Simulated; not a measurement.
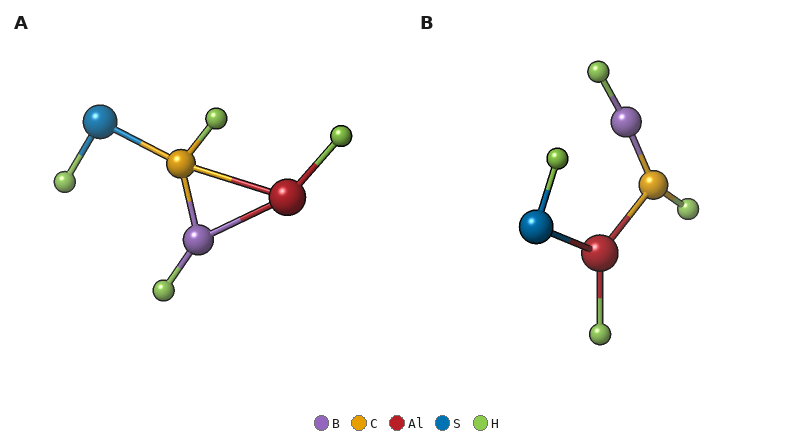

2 stationary structures of one formula. Geometries: PBE0-D4/def2-TZVP. Electronic energies: RHF-CCSD(T) (frozen core)/def2-TZVPP, without zero-point energy. No frequency run is at hand to confirm each as a minimum. Each is one conformer, not always the lowest.

### Which is lowest in energy, and by how much?

B is lowest (C1); A lies 44.8 kcal/mol above it (Cs).

Of two timed runs behind this (CCSD(T)/def2-TZVPP; inputs of 8 atoms), the shorter took 56 s of wall time and the longer 60 s, on 2 threads of Arm Neoverse V1. The hosts were shared, and the program was a development build.
